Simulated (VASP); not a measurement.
**Ti: potential calculation**

The run: potential calculation of Ti (P6₃/mmc, 2 atoms in the cell). Method and program: Kohn-Sham DFT of a periodic cell, r2SCAN with rVV10, VASP PAW PBE potentials, recommended, no spin polarisation (VASP 6.6.1).

The structure was built on a prototype by a generator; it need not be a known phase. It belongs to a series of runs on one base structure; here: ladder = r2scan-rvv10.

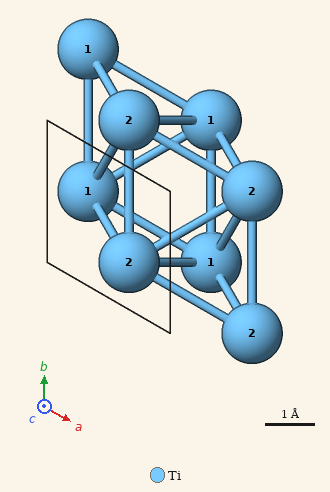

*The structure as given in the input (ball-and-stick view of the cell of the calculation, repeated 2 × 2 × 1, along the c axis; atoms are numbered from 1 in the order of the input).*

Near neighbours in the crystal (not all of them lie inside the picture): Ti has 12 Ti at 2.87 to 2.93 Å.

INCAR
```
SYSTEM = Ti
ALGO     = Normal         ! electronic algorithm
BPARAM   = 11.95        
CPARAM   = 0.0093       
EDIFF    = 1E-7           ! SCF threshold, eV
ENCUT    = 520            ! plane-wave cutoff, eV
ISIF     = 2              ! what is computed and relaxed
ISMEAR   = 1              ! smearing method
IVDW_NL  = 2            
LASPH    = .True.         ! aspherical terms in the spheres
LCHARG   = .True.         ! write CHGCAR
LMIXTAU  = .True.       
LREAL    = .False.        ! projectors in reciprocal space
LUSE_VDW = .True.       
LVHAR    = .True.       
LWAVE    = .False.        ! write WAVECAR
METAGGA  = R2SCAN         ! meta-GGA
NELM     = 100            ! most SCF steps
PREC     = Accurate       ! precision mode
SIGMA    = 0.1            ! smearing width, eV
```

KPOINTS
```
k-points
0
Gamma
  16 16 10
  0 0 0
```

POSCAR
```
Ti                                      
1.0
    2.9308905532     -0.0000000000     -0.0000000000
   -1.4654452766      2.5382256738     -0.0000000000
    0.0000000000     -0.0000000000      4.6357333238
  Ti            
     2
Direct
     0.3333333300000021    0.6666666699999979    0.2500000000000000
     0.6666666699999979    0.3333333300000021    0.7500000000000000
```

Hardware: 1 thread of Intel Xeon @ 2.50GHz (Skylake/Cascade Lake), 64 GiB of memory available, shared host.

Command:
```bash
cat potpaw_PBE.64/Ti_sv/POTCAR > POTCAR
mpirun -np 1 vasp_std > vasp.out
```

OSZICAR
```
N       E                     dE             d eps       ncg     rms          rms(c)
DAV:   1     0.244833455641E+03    0.24483E+03   -0.14035E+04  5760   0.193E+03
DAV:   2    -0.248038514720E+01   -0.24731E+03   -0.24588E+03  5920   0.509E+02
DAV:   3    -0.326615280341E+02   -0.30181E+02   -0.30040E+02 11360   0.145E+02
DAV:   4    -0.340310115818E+02   -0.13695E+01   -0.13692E+01  5992   0.328E+01
DAV:   5    -0.341080304513E+02   -0.77019E-01   -0.77018E-01  9408   0.551E+00    0.146E+01
DAV:   6    -0.266333055020E+02    0.74747E+01   -0.21045E+01  7200   0.616E+01    0.198E+00
DAV:   7    -0.240637670579E+02    0.25695E+01   -0.31018E+00  9456   0.141E+01    0.247E+00
DAV:   8    -0.248951331722E+02   -0.83137E+00   -0.63171E-01  7696   0.519E+00    0.192E+00
DAV:   9    -0.254237961076E+02   -0.52866E+00   -0.69612E-01  5760   0.110E+01    0.178E+00
DAV:  10    -0.253485031598E+02    0.75293E-01   -0.24345E-01  6744   0.567E+00    0.352E-01
DAV:  11    -0.253522153047E+02   -0.37121E-02   -0.10345E-02  7992   0.897E-01    0.259E-01
DAV:  12    -0.253482399554E+02    0.39753E-02   -0.14088E-02  7968   0.111E+00    0.698E-02
DAV:  13    -0.253485894519E+02   -0.34950E-03   -0.20510E-03  6920   0.499E-01    0.247E-02
DAV:  14    -0.253485144611E+02    0.74991E-04   -0.20789E-04  6872   0.153E-01    0.131E-02
DAV:  15    -0.253484736004E+02    0.40861E-04   -0.12694E-04  6296   0.135E-01    0.966E-03
DAV:  16    -0.253485342098E+02   -0.60609E-04   -0.40598E-05  7544   0.614E-02    0.764E-03
DAV:  17    -0.253485349563E+02   -0.74648E-06   -0.16375E-06  6696   0.123E-02    0.693E-03
DAV:  18    -0.253485301054E+02    0.48509E-05   -0.21482E-06  6192   0.174E-02    0.356E-03
DAV:  19    -0.253485348884E+02   -0.47830E-05   -0.10416E-06  7976   0.105E-02    0.285E-03
DAV:  20    -0.253485326313E+02    0.22571E-05   -0.26936E-07  4728   0.588E-03    0.171E-03
DAV:  21    -0.253485329570E+02   -0.32576E-06   -0.10254E-07  3232   0.388E-03    0.112E-03
DAV:  22    -0.253485325100E+02    0.44707E-06   -0.73400E-08  3416   0.226E-03    0.595E-04
DAV:  23    -0.253485326235E+02   -0.11350E-06   -0.19820E-08  3136   0.158E-03    0.366E-04
DAV:  24    -0.253485325775E+02    0.45972E-07   -0.96695E-09  3096   0.963E-04
   1 F= -.25348533E+02 E0= -.25348431E+02  d E =-.303423E-03
```

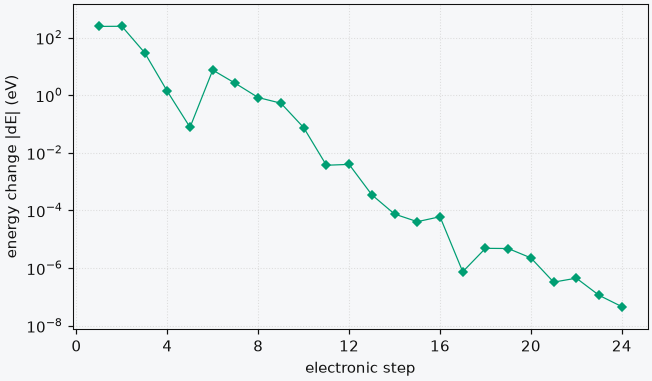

*Convergence of the self-consistent field: energy change |dE| against the electronic step.*

It takes 24 electronic steps. The density is held fixed in the first few steps, and dE rises again when its update begins.

Parts of OUTCAR
```
SYSTEM = Ti
   BPARAM = 11.95
   EDIFF = 1E-7
   ENCUT = 520
   ISIF = 2
   ISMEAR = 1
   IVDW_NL = 2
   LASPH = .True.
   LREAL = .False.
   METAGGA = R2SCAN
   NELM = 100
   PREC = Accurate

 ion  position               nearest neighbor table
   1  0.333  0.667  0.250-   2 2.87   2 2.87   2 2.87   2 2.87   2 2.87   2 2.87
   2  0.667  0.333  0.750-   1 2.87   1 2.87   1 2.87   1 2.87   1 2.87   1 2.87

  LATTYP: Found a hexagonal cell.
 ALAT       =     2.9308905532
 C/A-ratio  =     1.5816808030

  Lattice vectors:

 A1 = (   2.9308905532,   0.0000000000,   0.0000000000)
 A2 = (  -1.4654452766,   2.5382256738,   0.0000000000)
 A3 = (   0.0000000000,   0.0000000000,   4.6357333238)

Analysis of symmetry for initial positions (statically):
=====================================================================
 Subroutine PRICEL returns:
 Original cell was already a primitive cell.

 Routine SETGRP: Setting up the symmetry group for a
 hexagonal supercell.

 Subroutine GETGRP returns: Found 24 space group operations
 (whereof 12 operations were pure point group operations)
 out of a pool of 24 trial point group operations.

The static configuration has the point symmetry D_3d.
 The point group associated with its full space group is D_6h.

Analysis of symmetry for dynamics (positions and initial velocities):
=====================================================================
 Subroutine PRICEL returns:
 Original cell was already a primitive cell.

 Routine SETGRP: Setting up the symmetry group for a
 hexagonal supercell.

 Subroutine GETGRP returns: Found 24 space group operations
 (whereof 12 operations were pure point group operations)
 out of a pool of 24 trial point group operations.

The dynamic configuration has the point symmetry D_3d.
 The point group associated with its full space group is D_6h.

 Subroutine INISYM returns: Found 24 space group operations
 (whereof 12 operations are pure point group operations),
 and found     1 'primitive' translations

----------------------------------------------------------------------------------------

                                     Primitive cell

  volume of cell :      34.4864

  direct lattice vectors                    reciprocal lattice vectors
     2.930890553  0.000000000  0.000000000     0.341193225  0.196988000  0.000000000
    -1.465445277  2.538225674  0.000000000     0.000000000  0.393976001  0.000000000
     0.000000000  0.000000000  4.635733324     0.000000000  0.000000000  0.215715601

  length of vectors
     2.930890553  2.930890552  4.635733324     0.393976001  0.393976001  0.215715601

  position of ions in fractional coordinates (direct lattice)
     0.333333330  0.666666670  0.250000000
     0.666666670  0.333333330  0.750000000

  ion indices of the primitive-cell ions
   primitive index   ion index
                 1           1
                 2           2

----------------------------------------------------------------------------------------

 KPOINTS: k-points

Automatic generation of k-mesh.
 Grid dimensions read from file:
 generate k-points for:   16   16   10

 Generating k-lattice:

  Cartesian coordinates                     Fractional coordinates (reciprocal lattice)
     0.021324577  0.012311750  0.000000000     0.062500000  0.000000000  0.000000000
     0.000000000  0.024623500  0.000000000     0.000000000  0.062500000  0.000000000
     0.000000000  0.000000000  0.021571560     0.000000000  0.000000000  0.100000000

  Length of vectors
     0.024623500  0.024623500  0.021571560

  Shift w.r.t. Gamma in fractional coordinates (k-lattice)
     0.000000000  0.000000000  0.000000000

 Subroutine IBZKPT returns following result:
 ===========================================

 Found    180 irreducible k-points:

 Following reciprocal coordinates:
            Coordinates               Weight
  0.000000  0.000000  0.000000      1.000000
  0.062500  0.000000  0.000000      6.000000
  0.125000  0.000000  0.000000      6.000000
  0.187500  0.000000  0.000000      6.000000
  0.250000  0.000000  0.000000      6.000000
  0.312500 -0.000000  0.000000      6.000000
  0.375000  0.000000  0.000000      6.000000
  0.437500  0.000000  0.000000      6.000000
  0.500000  0.000000  0.000000      3.000000
  0.062500  0.062500  0.000000      6.000000
  0.125000  0.062500  0.000000     12.000000
  0.187500  0.062500  0.000000     12.000000
  0.250000  0.062500  0.000000     12.000000
  0.312500  0.062500  0.000000     12.000000
  0.375000  0.062500  0.000000     12.000000
  0.437500  0.062500  0.000000     12.000000
  0.125000  0.125000  0.000000      6.000000
  0.187500  0.125000  0.000000     12.000000
  0.250000  0.125000  0.000000     12.000000
  0.312500  0.125000  0.000000     12.000000
  0.375000  0.125000  0.000000     12.000000
  0.437500  0.125000  0.000000      6.000000
  0.187500  0.187500  0.000000      6.000000
  0.250000  0.187500  0.000000     12.000000
 [... further k-points ...]
   k-points           NKPTS =    180   k-points in BZ     NKDIM =    180   number of bands    NBANDS=     16
   number of dos      NEDOS =    301   number of ions     NIONS =      2
   total plane-waves  NPLWV =  20736
   dimension x,y,z NGX =    24 NGY =   24 NGZ =   36
   dimension x,y,z NGXF=    48 NGYF=   48 NGZF=   72
   ions per type =               2
   NGX,Y,Z   is equivalent  to a cutoff of  13.61, 13.61, 12.91 a.u.
   NGXF,Y,Z  is equivalent  to a cutoff of  27.23, 27.23, 25.82 a.u.
 SYSTEM =  Ti
   PREC   = accura    normal or accurate (medium, high low for compatibility)
   ISTART =      0    job   : 0-new  1-cont  2-samecut
   ICHARG =      2    charge: 1-file 2-atom 10-const
   ISPIN  =      1    spin polarized calculation?
   LNONCOLLINEAR =      F non collinear calculations
   LSORBIT =      F    spin-orbit coupling
   LASPH  =      T    aspherical Exc in radial PAW
   ENCUT  =  520.0 eV  38.22 Ry    6.18 a.u.   5.45  5.45  8.62*2*pi/ulx,y,z
   NELM   =    100;   NELMIN=  2; NELMDL= -5     # of ELM steps
   EDIFF  = 0.1E-06   stopping-criterion for ELM
   LREAL  =      F    real-space projection
   EDIFFG = 0.1E-05   stopping-criterion for IOM
   NSW    =      0    number of steps for IOM
   IBRION =     -1    ionic relax: 0-MD 1-quasi-New 2-CG
   NFREE  =      0    steps in history (QN), initial steepest desc. (CG)
   ISIF   =      2    stress and relaxation
   ISYM   =      2    0-nonsym 1-usesym 2-fastsym
   POTIM  = 0.5000    time-step for ionic-motion
   TEBEG  =    0.0;   TEEND  =   0.0 temperature during run
   PSTRESS=    0.0 pullay stress
   NELECT =      24.0000    total number of electrons
   NUPDOWN=      -1.0000    fix difference up-down
   EMIN   =  10.00;   EMAX   =-10.00  energy-range for DOS
   EFERMI =   0.00;   METHOD = LEGACY
   ISMEAR =     1;   SIGMA  =   0.10  broadening in eV -4-tet -1-fermi 0-gaus
   EFERMI_NEDOS =   21; number of points for ismear=-14 and -15
   IALGO  =     38    algorithm
   IMIX   =      4    mixing-type and parameters
     AMIX     =   0.40;   BMIX     =  1.00
     AMIX_MAG =   1.60;   BMIX_MAG =  1.00
  volume/ion in A,a.u.               =      17.24       116.36
  Fermi-wavevector in a.u.,A,eV,Ry     =   1.450761  2.741540 28.636277  2.104707
  Thomas-Fermi vector in A             =   2.568336
   LORBIT       =      0    0 simple, 1 ext, 2 COOP (PROOUT), +10 PAW based schemes
   METAGGA = R2SCAN    functional components
   LHFCALC =     F    Hartree Fock is set to
   AEXX    =    0.0000 exact exchange contribution
   IVDW_NL    =     2    kernel type
   BPARAM     =11.9500
   IVDW    =     0    specifies the selected vdW correction
   LEPSILON=     F    determine dielectric tensor
   LRPA    =     F    only Hartree local field effects (RPA)
 non-spin polarized calculation
 Methfessel and Paxton  Order N= 1 SIGMA  =   0.10
  energy-cutoff  :      520.00
  volume of cell :       34.49
 maximum number of plane-waves:       965
 NGX is ok and might be reduce to    24
   NGX = 11   NGY = 11   NGZ = 17

 number of electron      24.0000001 magnetization

 Free energy of the ion-electron system (eV)
  ---------------------------------------------------
  ext. energy  EPLUGINS =         0.00000000
  ---------------------------------------------------
  free energy    TOTEN  =       -25.34853258 eV

  energy without entropy =      -25.34822915  energy(sigma->0) =      -25.34843144

 E-fermi :   8.4673     XC(G=0): -12.4562     alpha+bet :-16.2912

 val. band max:        8.4593682270   @ k =   0.0625   0.0000   0.5000
 cond. band min:       8.4727035980   @ k =   0.1250   0.0625   0.0000
 fundamental gap:      0.0133353710
 Fermi energy:         8.4673188782

 k-point     1 :       0.0000    0.0000    0.0000
  band No.  band energies     occupation
      1     -50.7516      2.00000
      2     -50.6028      2.00000
      3     -26.3241      2.00000
      4     -25.6399      2.00000
      5     -25.6399      2.00000
      6     -25.5668      2.00000
      7     -25.5342      2.00000
      8     -25.5342      2.00000
      9       1.8170      2.00000
     10       5.5763      2.00000
     11       9.0464     -0.00000
     12       9.3335     -0.00000
     13       9.3335     -0.00000
     14       9.4506     -0.00000
     15       9.8729     -0.00000
     16       9.8730     -0.00000

 k-point     2 :       0.0625    0.0000    0.0000
  band No.  band energies     occupation
      1     -50.7473      2.00000
      2     -50.6011      2.00000
      3     -26.3148      2.00000
      4     -25.6588      2.00000
      5     -25.6463      2.00000
      6     -25.5706      2.00000
      7     -25.5538      2.00000
      8     -25.5365      2.00000
      9       1.9320      2.00000
     10       5.6661      2.00000
     11       8.8522     -0.00000
     12       9.0966     -0.00000
     13       9.4150     -0.00000
     14       9.6340     -0.00000
     15       9.8147     -0.00000
     16       9.9451     -0.00000

 k-point     3 :       0.1250    0.0000    0.0000
  band No.  band energies     occupation
      1     -50.7353      2.00000
      2     -50.5966      2.00000
      3     -26.2878      2.00000
      4     -25.7127      2.00000
      5     -25.6639      2.00000
      6     -25.6092      2.00000
      7     -25.5822      2.00000
      8     -25.5436      2.00000
      9       2.2687      2.00000
     10       5.9156      2.00000
     11       8.4050      1.86019
     12       8.7398     -0.00080
     13       9.6269     -0.00000
     14       9.6540     -0.00000
     15       9.8987     -0.00000
     16      10.0475     -0.00000

 k-point     4 :       0.1875    0.0000    0.0000
  band No.  band energies     occupation
      1     -50.7168      2.00000
      2     -50.5901      2.00000
      3     -26.2452      2.00000
      4     -25.7941      2.00000
      5     -25.6900      2.00000
      6     -25.6895      2.00000
      7     -25.6017      2.00000
      8     -25.5550      2.00000
      9       2.8026      2.00000
     10       6.2565      2.00000
     11       7.8968      2.00000
     12       8.3471      2.07076
     13       9.4249     -0.00000
     14       9.8308     -0.00000
     15       9.8514     -0.00000
     16      10.0333     -0.00000

 k-point     5 :       0.2500    0.0000    0.0000
  band No.  band energies     occupation
      1     -50.6941      2.00000
      2     -50.5834      2.00000
      3     -26.1906      2.00000
      4     -25.8910      2.00000
      5     -25.7826      2.00000
      6     -25.7187      2.00000
      7     -25.6289      2.00000
      8     -25.5692      2.00000
      9       3.4900      2.00000
     10       6.5499      2.00000
     11       7.4254      2.00000
     12       8.0030      2.00000
     13       9.2879     -0.00000
     14       9.5945     -0.00000
     15       9.6462     -0.00000
     16      10.5212      0.00000

 [... the levels of 18 k-points are left out ...]

 k-point    24 :       0.2500    0.1875    0.0000
  band No.  band energies     occupation
      1     -50.6432      2.00000
      2     -50.5749      2.00000
      3     -26.0548      2.00000
      4     -26.0099      2.00000
      5     -25.9591      2.00000
      6     -25.7882      2.00000
      7     -25.7093      2.00000
      8     -25.6708      2.00000
      9       5.2207      2.00000
     10       6.8497      2.00000
     11       6.9761      2.00000
     12       7.2801      2.00000
     13       8.8235     -0.00001
     14       9.4531     -0.00000
     15       9.5070     -0.00000
     16      10.9267      0.00000

 [... further k-points ...]

------------------------ aborting loop because EDIFF is reached ----------------------------------------

  FORCE on cell =-STRESS in cart. coord.  units (eV):
  Direction    XX          YY          ZZ          XY          YZ          ZX
  --------------------------------------------------------------------------------------
  -------------------------------------------------------------------------------------
  Total       -0.0149329     -0.0149329     -0.0158897      0.0000000      0.0000000      0.0000000
  in kB       -0.6937550     -0.6937550     -0.7382055      0.0000000      0.0000000      0.0000000
  external PRESSURE =      -0.7085718 kB  Pullay stress =       0.0000000 kB

 VOLUME and BASIS-vectors are now :
 -----------------------------------------------------------------------------
  energy-cutoff  :      520.00
  volume of cell :       34.49
      direct lattice vectors                 reciprocal lattice vectors
     2.930890553  0.000000000  0.000000000     0.341193225  0.196988000  0.000000000
    -1.465445277  2.538225674  0.000000000     0.000000000  0.393976001  0.000000000
     0.000000000  0.000000000  4.635733324     0.000000000  0.000000000  0.215715601

 POSITION                                       TOTAL-FORCE (eV/Angst)
 -----------------------------------------------------------------------------------
     -0.00000      1.69215      1.15893        -0.000000     -0.000000      0.000000
      1.46545      0.84608      3.47680         0.000000      0.000000      0.000000
 -----------------------------------------------------------------------------------
    total drift:                               -0.000009      0.000005     -0.000000

  FREE ENERGIE OF THE ION-ELECTRON SYSTEM (eV)
  ---------------------------------------------------
  free  energy   TOTEN  =       -25.3485325775 eV

  energy  without entropy=      -25.3482291550  energy(sigma->0) =      -25.34843144
```

CONTCAR
```
Ti
   1.00000000000000
     2.9308905531999998    0.0000000000000000    0.0000000000000000
    -1.4654452765999999    2.5382256738000000    0.0000000000000000
     0.0000000000000000    0.0000000000000000    4.6357333238000002
  Ti
     2
Direct
     0.3333333300000021    0.6666666699999979    0.2500000000000000
     0.6666666699999979    0.3333333300000021    0.7500000000000000

  0.00000000E+00  0.00000000E+00  0.00000000E+00
  0.00000000E+00  0.00000000E+00  0.00000000E+00
```

Summary

- outcome: converged
- space group (tolerance 0.01 Å): P6₃/mmc (194)
- electrons treated: 24
- free energy: −25.3485 eV
- Fermi energy of the self-consistent step: 8.467 eV
- gap on the k-point mesh: none (metallic)
- pressure: −0.07 GPa
- largest force (length of the vector): under 0.001 eV/Å
- wall time: 7.2 min
- peak memory: 0.31 GiB
